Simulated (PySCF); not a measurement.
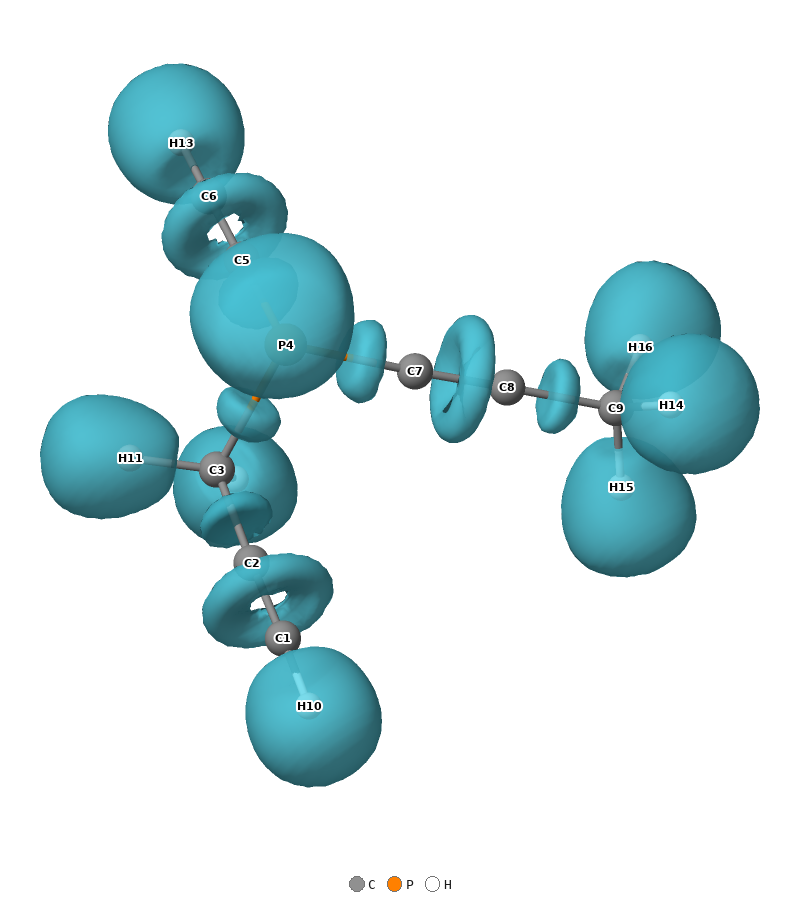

C₈H₇P (SMILES C#CCP(C#C)C#CC). Isosurface of the ELF at 0.85 (cyan), seen at a tilt. Only the valence region is drawn (cores and ρ < 0.01 e/Å³ removed).

Geometry: GFN2-xTB.

Computed with PySCF 2.14.0, CAM-B3LYP/def2-SVPD, SCF density, gas phase.

| atom | x (Å) | y (Å) | z (Å) |
| --- | --- | --- | --- |
| C | 2.7605 | 1.9148 | 0.1864 |
| C | 2.3290 | 0.8316 | -0.0857 |
| C | 1.7811 | -0.4706 | -0.3677 |
| P | 0.8054 | -1.1100 | 1.1195 |
| C | 0.0953 | -2.4931 | 0.2648 |
| C | -0.3451 | -3.4983 | -0.2261 |
| C | -0.5871 | -0.0345 | 0.9555 |
| C | -1.5187 | 0.7291 | 0.9824 |
| C | -2.6435 | 1.6351 | 0.9521 |
| H | 3.1532 | 2.8636 | 0.3987 |
| H | 2.5893 | -1.1839 | -0.5639 |
| H | 1.1223 | -0.4256 | -1.2410 |
| H | -0.7483 | -4.3539 | -0.6852 |
| H | -2.7388 | 2.1409 | 1.9131 |
| H | -2.5011 | 2.3818 | 0.1707 |
| H | -3.5609 | 1.0820 | 0.7502 |

Describe the localisation domains.

Answer. At this value the surface marks out five regions between bonded C–C atoms (shared pairs), three regions between bonded C–P atoms (shared pairs), seven regions around hydrogen nuclei and one lobe on P, pointing away from the bonds (lone pairs). Along the contacts the grid gives the following. C–C (1.20 Å): the ELF peaks at about 0.85 between the atoms; a multiple bond. C–P (1.77 Å): the ELF peaks at about 0.95 between the atoms: a shared electron pair.

Cost: the TDDFT CAM-B3LYP/def2-SVPD run behind this (16 atoms in its input) took 99 s of wall time on one thread of Arm Neoverse V1, with a peak memory of 1.1 GiB. The host was shared with other jobs.
